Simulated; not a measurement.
# Mn3NiP (element-swapped structure): how the settings move a single-point run

Question: which choices in the input matter for Mn3NiP (element-swapped structure)?

Method: reference: DFT PBE, plane waves, PAW, scalar-relativistic, no spin polarisation.

**1. Starting point**

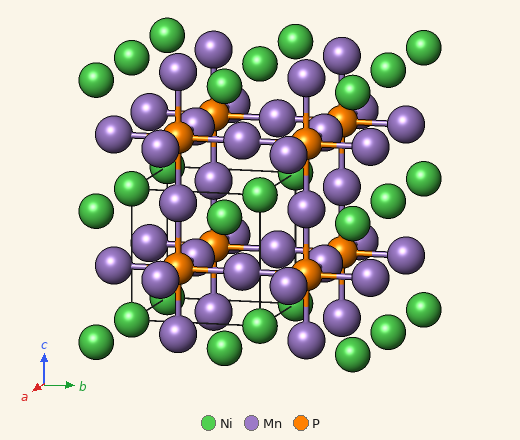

The starting structure, seen slightly off an axis (nickel green, manganese light purple, phosphorus orange). 2×2×2 cells are drawn. Atoms on the faces are drawn again on the opposite ones.

As a file:

```cif
data_structure
_symmetry_space_group_name_H-M 'P 1'
_symmetry_Int_Tables_number 1
_cell_length_a 4.0595
_cell_length_b 4.0595
_cell_length_c 4.0595
_cell_angle_alpha 90.000
_cell_angle_beta 90.000
_cell_angle_gamma 90.000
_cell_volume 66.90
loop_
_atom_site_label
_atom_site_type_symbol
_atom_site_fract_x
_atom_site_fract_y
_atom_site_fract_z
_atom_site_occupancy
Ni1 Ni 0.00000 0.00000 0.00000 1
Mn1 Mn 0.00000 0.50000 0.50000 1
Mn2 Mn 0.50000 0.00000 0.50000 1
Mn3 Mn 0.50000 0.50000 0.00000 1
P1 P 0.50000 0.50000 0.50000 1
```

**2. The reference run**

The input, input.yaml:

```yaml
crystal:
  lattice:
    - [4.059453, 0.0, 0.0]
    - [0.0, 4.059453, 0.0]
    - [0.0, 0.0, 4.059453]
  atoms:
    - { symbol: Ni, position: [0.0, 0.0, 0.0] }
    - { symbol: Mn, position: [0.0, 0.5, 0.5] }
    - { symbol: Mn, position: [0.5, 0.0, 0.5] }
    - { symbol: Mn, position: [0.5, 0.5, 0.0] }
    - { symbol: P, position: [0.5, 0.5, 0.5] }
  symmetry: { tolerance: 0.0003 }
kpoints:
  mp_grid: { grid: [5, 5, 5], shift: [0, 0, 0] }
magnetization:
  spin_polarized: false
scf:
  occupations: { method: fermi_dirac }
hamiltonian:
  pseudopotentials: { kind: paw }
  xc: pbe
basis:
  ecutwfc: 420
output:
  forces: true
  stress: true
  eigenvalues: true
```

On the command line:

```console
$ dft run input.yaml --threads 1 --pin off --max-ram 2560MiB --backend cpu --events-out ev --progress --plain --runs-dir out
```

Output, shortened:

```text
Warning: RAYON_NUM_THREADS=1 ignored (pool sized by the plan → 1); use --threads N
[...]
Pseudopotentials: kind: paw
Pseudopotential: Ni, paw, valence charge 18, recommended cutoff 420 eV (normal), Ni.paw
Pseudopotential: Mn, paw, valence charge 15, recommended cutoff 420 eV (normal), Mn.paw
Pseudopotential: P, paw, valence charge 5, recommended cutoff 420 eV (normal), P.paw
Functional definition: PBE
[...]
Crystal: 5 atoms, lattice volume = 66.896 Å³
Basis set: ecut = 420 eV, 1357 PW (Γ), exchange–correlation on 60×60×60 points (8 copies of the dense FFT grid, shifted against one another)
Bands: 41, of which v1, the nominal top of the filled ones, is band 34 counted from 1 (33 counted from 0)
Symmetry: 48 space group operations
Space group: Pm-3m (ITA 221), of the structure as read, at distance tolerance 1.2e-3 Å
k-points: 10 of 125
[...]
SCF iter   1: F=—  HF=-18288.591442 eV  |F-HF|=—  |Δ(HF+E_count)|=         —  Δρ=1.55e-2  dr2=1.44e-1  ethr=1.77e-3  ⟨swp⟩=5.7  Hψ=1537  notcnv=0
[...]
SCF iter   8: F=-18288.583342 eV  HF=-18288.583342 eV  |F-HF|=1.65e-9  |Δ(HF+E_count)|=   2.70e-8  Δρ=4.47e-6  dr2=6.10e-9  ethr=1.47e-10  ⟨swp⟩=3.7  Hψ=1627  notcnv=0
[...]
SCF converged after 8 iterations
Free energy (F): -18288.583342 eV
[...]
E sigma→0 (E₀):  -18288.430814 eV
Entropy (-TS):   -0.305055 eV (-61.011 meV/atom)
Fermi energy:    14.181341 eV
[...]
--- Forces (eV/Å), atoms counted from 1 ---
  atom   1  Ni    -0.00000000    -0.00000000    -0.00000000
  atom   2  Mn     0.00000000    -0.00000000     0.00000000
  atom   3  Mn     0.00000000    -0.00000000     0.00000000
  atom   4  Mn    -0.00000000     0.00000000    -0.00000000
  atom   5  P      0.00000000     0.00000000     0.00000000
[...]
--- Stress (GPa, compression-positive) ---
        1.012002       0.000000       0.000000
        0.000000       1.012002       0.000000
        0.000000       0.000000       1.012002
  P = ⅓ Tr σ = 1.0120 GPa (10.120 kbar)
--- Band table (eV; the first three rows and the last of 10) ---
[...]
```

Wall time 1.9 s (1 thread of Arm Neoverse V2, shared host); peak memory 0.34 GiB.

**3. Variant: occupations.method cold, occupations.width 0.3, lower_state_search off**

input.yaml: that of step 2 with these lines changed.

```diff
@@ -17,3 +17,4 @@
 scf:
-  occupations: { method: fermi_dirac }
+  occupations: { method: cold, width: 0.3 }
+  lower_state_search: "off"
 hamiltonian:
@@ -27 +28,5 @@
   eigenvalues: true
+  write_density: true
+  write_potential: true
+  elf: true
+  volumetric_format: npy
```

On the command line:

```console
$ dft run input.yaml --threads 1 --pin off --max-ram 2560MiB --backend cpu --events-out ev --progress --plain --runs-dir out
```

Output, shortened:

```text
Warning: RAYON_NUM_THREADS=1 ignored (pool sized by the plan → 1); use --threads N
[...]
Pseudopotentials: kind: paw
Pseudopotential: Ni, paw, valence charge 18, recommended cutoff 420 eV (normal), Ni.paw
Pseudopotential: Mn, paw, valence charge 15, recommended cutoff 420 eV (normal), Mn.paw
Pseudopotential: P, paw, valence charge 5, recommended cutoff 420 eV (normal), P.paw
Functional definition: PBE
[...]
Crystal: 5 atoms, lattice volume = 66.896 Å³
Basis set: ecut = 420 eV, 1357 PW (Γ), exchange–correlation on 60×60×60 points (8 copies of the dense FFT grid, shifted against one another)
Bands: 41, of which v1, the nominal top of the filled ones, is band 34 counted from 1 (33 counted from 0)
Symmetry: 48 space group operations
Space group: Pm-3m (ITA 221), of the structure as read, at distance tolerance 1.2e-3 Å
k-points: 10 of 125
[...]
SCF converged after 8 iterations
Stability not checked: this state was not tested for a lower state beside it, because cold or Methfessel-Paxton smearing, or corrected tetrahedra, fill the levels in a way that the test cannot read (fill_not_monotonic; see scf.lower_state_search)
Free energy (F): -18288.409608 eV
[...]
E sigma→0 (E₀):  -18288.420965 eV
Entropy (-TS):   0.034073 eV (6.815 meV/atom)
Fermi energy:    14.169320 eV
[...]
--- Forces (eV/Å), atoms counted from 1 ---
  atom   1  Ni    -0.00000000     0.00000000     0.00000000
  atom   2  Mn     0.00000000    -0.00000000    -0.00000000
  atom   3  Mn     0.00000000    -0.00000000     0.00000000
  atom   4  Mn    -0.00000000     0.00000000     0.00000000
  atom   5  P     -0.00000000    -0.00000000     0.00000000
[...]
--- Stress (GPa, compression-positive) ---
        0.365364       0.000000       0.000000
       -0.000000       0.365364       0.000000
        0.000000       0.000000       0.365364
  P = ⅓ Tr σ = 0.3654 GPa (3.654 kbar)
--- Band table (eV; the first three rows and the last of 10) ---
[...]
```

It took 2.4 s on 1 thread of Arm Neoverse V2, shared host; peak memory 0.34 GiB.

Changing the smearing and search for lower states moves the energy by +2.0 meV/atom (σ→0 values), and the pressure goes from 1.0 to 0.4 GPa.

**4. Variant: ecutwfc 550 eV**

input.yaml: that of step 2 with these lines changed.

```diff
@@ -22,3 +22,3 @@
 basis:
-  ecutwfc: 420
+  ecutwfc: "550 eV"
 output:
```

On the command line:

```console
$ dft run input.yaml --threads 1 --pin off --max-ram 2560MiB --backend cpu --events-out ev --progress --plain --runs-dir out
```

Output, shortened:

```text
Warning: RAYON_NUM_THREADS=1 ignored (pool sized by the plan → 1); use --threads N
[...]
Pseudopotentials: kind: paw
Pseudopotential: Ni, paw, valence charge 18, recommended cutoff 420 eV (normal), Ni.paw
Pseudopotential: Mn, paw, valence charge 15, recommended cutoff 420 eV (normal), Mn.paw
Pseudopotential: P, paw, valence charge 5, recommended cutoff 420 eV (normal), P.paw
Functional definition: PBE
[...]
Crystal: 5 atoms, lattice volume = 66.896 Å³
Basis set: ecut = 550 eV, 1935 PW (Γ), exchange–correlation on 64×64×64 points (8 copies of the dense FFT grid, shifted against one another)
Bands: 41, of which v1, the nominal top of the filled ones, is band 34 counted from 1 (33 counted from 0)
Symmetry: 48 space group operations
Space group: Pm-3m (ITA 221), of the structure as read, at distance tolerance 1.2e-3 Å
k-points: 10 of 125
[...]
SCF iter   1: F=—  HF=-18288.598425 eV  |F-HF|=—  |Δ(HF+E_count)|=         —  Δρ=1.55e-2  dr2=1.43e-1  ethr=1.77e-3  ⟨swp⟩=5.5  Hψ=1645  notcnv=0
[...]
SCF iter   8: F=-18288.589245 eV  HF=-18288.589245 eV  |F-HF|=3.88e-9  |Δ(HF+E_count)|=   2.34e-8  Δρ=4.08e-6  dr2=7.91e-9  ethr=1.47e-10  ⟨swp⟩=5.9  Hψ=1768  notcnv=0
[...]
SCF converged after 8 iterations
Free energy (F): -18288.589245 eV
[...]
E sigma→0 (E₀):  -18288.436717 eV
Entropy (-TS):   -0.305056 eV (-61.011 meV/atom)
Fermi energy:    14.179944 eV
[...]
--- Forces (eV/Å), atoms counted from 1 ---
  atom   1  Ni    -0.00000000    -0.00000000     0.00000000
  atom   2  Mn     0.00000000     0.00000000    -0.00000000
  atom   3  Mn     0.00000000    -0.00000000    -0.00000000
  atom   4  Mn     0.00000000     0.00000000     0.00000000
  atom   5  P      0.00000000    -0.00000000    -0.00000000
[...]
--- Stress (GPa, compression-positive) ---
        1.005673       0.000000       0.000000
        0.000000       1.005673       0.000000
        0.000000       0.000000       1.005673
  P = ⅓ Tr σ = 1.0057 GPa (10.057 kbar)
--- Band table (eV; the first three rows and the last of 10) ---
[...]
```

It took 2.2 s on 1 thread of Arm Neoverse V2, shared host; peak memory 0.36 GiB.

Changing the cutoff moves the energy by -1.2 meV/atom. More plane waves (550 against 420 eV) lower the energy, so the reference carries about that much basis error.

**5. Variant: mp_grid.grid [3, 3, 3], n_extra_bands 8**

input.yaml: that of step 2 with these lines changed.

```diff
@@ -13,3 +13,3 @@
 kpoints:
-  mp_grid: { grid: [5, 5, 5], shift: [0, 0, 0] }
+  mp_grid: { grid: [3, 3, 3], shift: [0, 0, 0] }
 magnetization:
@@ -18,2 +18,3 @@
   occupations: { method: fermi_dirac }
+  n_extra_bands: 8
 hamiltonian:
@@ -27 +28,5 @@
   eigenvalues: true
+  write_density: true
+  write_potential: true
+  elf: true
+  volumetric_format: npy
```

On the command line:

```console
$ dft run input.yaml --threads 1 --pin off --max-ram 2560MiB --backend cpu --events-out ev --progress --plain --runs-dir out
```

Output, shortened:

```text
Warning: RAYON_NUM_THREADS=1 ignored (pool sized by the plan → 1); use --threads N
scf.n_extra_bands = 8 over 34 filled bands (N_el = 68.0): the run solves 42 bands
[...]
Pseudopotentials: kind: paw
Pseudopotential: Ni, paw, valence charge 18, recommended cutoff 420 eV (normal), Ni.paw
Pseudopotential: Mn, paw, valence charge 15, recommended cutoff 420 eV (normal), Mn.paw
Pseudopotential: P, paw, valence charge 5, recommended cutoff 420 eV (normal), P.paw
Functional definition: PBE
[...]
Crystal: 5 atoms, lattice volume = 66.896 Å³
Basis set: ecut = 420 eV, 1357 PW (Γ), exchange–correlation on 60×60×60 points (8 copies of the dense FFT grid, shifted against one another)
Bands: 42, of which v1, the nominal top of the filled ones, is band 34 counted from 1 (33 counted from 0)
Symmetry: 48 space group operations
Space group: Pm-3m (ITA 221), of the structure as read, at distance tolerance 1.2e-3 Å
k-points: 4 of 27
[...]
SCF iter   1: F=—  HF=-18288.571782 eV  |F-HF|=—  |Δ(HF+E_count)|=         —  Δρ=2.46e-2  dr2=3.75e-1  ethr=1.77e-3  ⟨swp⟩=5.2  Hψ=636  notcnv=0
[...]
SCF iter   8: F=-18288.557456 eV  HF=-18288.557456 eV  |F-HF|=6.08e-9  |Δ(HF+E_count)|=   2.75e-8  Δρ=5.77e-6  dr2=1.25e-8  ethr=1.47e-10  ⟨swp⟩=7.2  Hψ=1134  notcnv=0
[...]
SCF converged after 8 iterations
Free energy (F): -18288.557456 eV
[...]
E sigma→0 (E₀):  -18288.374027 eV
Entropy (-TS):   -0.366857 eV (-73.371 meV/atom)
Fermi energy:    14.207182 eV
[...]
--- Forces (eV/Å), atoms counted from 1 ---
  atom   1  Ni    -0.00000000     0.00000000     0.00000000
  atom   2  Mn     0.00000000     0.00000000     0.00000000
  atom   3  Mn     0.00000000    -0.00000000    -0.00000000
  atom   4  Mn    -0.00000000     0.00000000     0.00000000
  atom   5  P      0.00000000     0.00000000    -0.00000000
[...]
--- Stress (GPa, compression-positive) ---
        1.387994      -0.000000       0.000000
       -0.000000       1.387994       0.000000
       -0.000000       0.000000       1.387994
  P = ⅓ Tr σ = 1.3880 GPa (13.880 kbar)
--- Band table (eV) ---
[...]
```

Run time: 1.5 s. Hardware: 1 thread of Arm Neoverse V2, shared host; peak memory 0.31 GiB.

Changing the k-point mesh and band count moves the energy by +5.2 meV/atom, and the pressure goes from 1.0 to 1.4 GPa. Sampling errors of the energy have no fixed sign. Of the settings changed, the mesh is the one that moves energies this far. These settings are too coarse to quote as the system's properties.

**6. Changed: xc pbesol**

input.yaml: that of step 2 with these lines changed.

```diff
@@ -20,3 +20,3 @@
   pseudopotentials: { kind: paw }
-  xc: pbe
+  xc: pbesol
 basis:
```

On the command line:

```console
$ dft run input.yaml --threads 1 --pin off --max-ram 2560MiB --backend cpu --events-out ev --progress --plain --runs-dir out
```

Output, shortened:

```text
Warning: RAYON_NUM_THREADS=1 ignored (pool sized by the plan → 1); use --threads N
[...]
Pseudopotentials: kind: paw
Pseudopotential: Ni, paw, valence charge 18, recommended cutoff 420 eV (normal), Ni.paw
Pseudopotential: Mn, paw, valence charge 15, recommended cutoff 420 eV (normal), Mn.paw
Pseudopotential: P, paw, valence charge 5, recommended cutoff 420 eV (normal), P.paw
Functional definition: PBEsol
[...]
Crystal: 5 atoms, lattice volume = 66.896 Å³
Basis set: ecut = 420 eV, 1357 PW (Γ), exchange–correlation on 60×60×60 points (8 copies of the dense FFT grid, shifted against one another)
Bands: 41, of which v1, the nominal top of the filled ones, is band 34 counted from 1 (33 counted from 0)
Symmetry: 48 space group operations
Space group: Pm-3m (ITA 221), of the structure as read, at distance tolerance 1.2e-3 Å
k-points: 10 of 125
[...]
SCF iter   1: F=—  HF=-18147.850941 eV  |F-HF|=—  |Δ(HF+E_count)|=         —  Δρ=1.93e-2  dr2=1.84e-1  ethr=1.77e-3  ⟨swp⟩=5.7  Hψ=1531  notcnv=0
[...]
SCF iter   8: F=-18147.817272 eV  HF=-18147.817272 eV  |F-HF|=1.55e-9  |Δ(HF+E_count)|=   6.58e-8  Δρ=3.25e-6  dr2=3.82e-9  ethr=1.47e-10  ⟨swp⟩=6.3  Hψ=1811  notcnv=0
[...]
SCF converged after 8 iterations
Free energy (F): -18147.817272 eV
[...]
E sigma→0 (E₀):  -18147.664600 eV
Entropy (-TS):   -0.305344 eV (-61.069 meV/atom)
Fermi energy:    14.031096 eV
[...]
--- Forces (eV/Å), atoms counted from 1 ---
  atom   1  Ni    -0.00000000    -0.00000000     0.00000000
  atom   2  Mn     0.00000000     0.00000000     0.00000000
  atom   3  Mn     0.00000000    -0.00000000    -0.00000000
  atom   4  Mn     0.00000000    -0.00000000     0.00000000
  atom   5  P      0.00000000     0.00000000     0.00000000
[...]
--- Stress (GPa, compression-positive) ---
       -5.492703       0.000000       0.000000
        0.000000      -5.492703       0.000000
        0.000000       0.000000      -5.492703
  P = ⅓ Tr σ = -5.4927 GPa (-54.927 kbar)
--- Band table (eV; the first three rows and the last of 10) ---
[...]
```

Wall time 1.9 s (1 thread of Arm Neoverse V2, shared host); peak memory 0.34 GiB.

A change of functional puts the total energy on another scale; the pressure goes from 1.0 to -5.5 GPa. At this fixed cell a lower pressure means that this functional prefers a smaller volume than the reference.

**7. Side by side**

| run | ending | energy change | pressure (GPa) | gap (eV) | force (eV/Å) | cycles | time |
| --- | --- | --- | --- | --- | --- | --- | --- |
| reference | converged | 0 | 1.0 | 0.00 | 0.00 | 8 | 1.9 s |
| 1: occupations.method cold, occupations.width 0.3, lower_state_search off | converged | +2.0 meV/atom (σ→0) | 0.4 | 0.00 | 0.00 | 8 | 2.4 s |
| 2: ecutwfc 550 eV | converged | -1.2 meV/atom | 1.0 | 0.00 | 0.00 | 8 | 2.2 s |
| 3: mp_grid.grid [3, 3, 3], n_extra_bands 8 | converged | +5.2 meV/atom | 1.4 | 0.00 | 0.00 | 8 | 1.5 s |
| 4: xc pbesol | converged | not comparable | -5.5 | 0.00 | 0.00 | 8 | 1.9 s |

Times don't compare one to one where runs were asked for different outputs or read a saved state (see the inputs); cycles may leave out searches for a lower state.

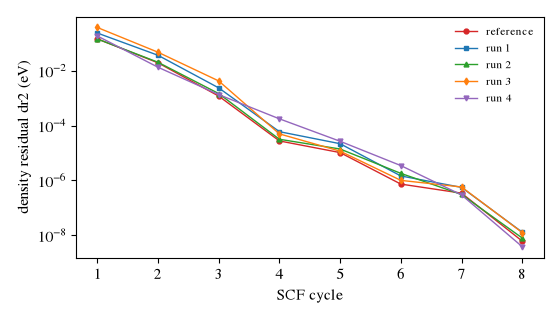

Residual by cycle in the longest SCF loop of each run; runs are numbered as in the table.

The reference leaves spin out although Mn and Ni can carry a moment, so its state need not be the lowest.

The reference is no final answer either: its mesh is coarse for a cell with so small a gap or none; the structure is made up and not relaxed.
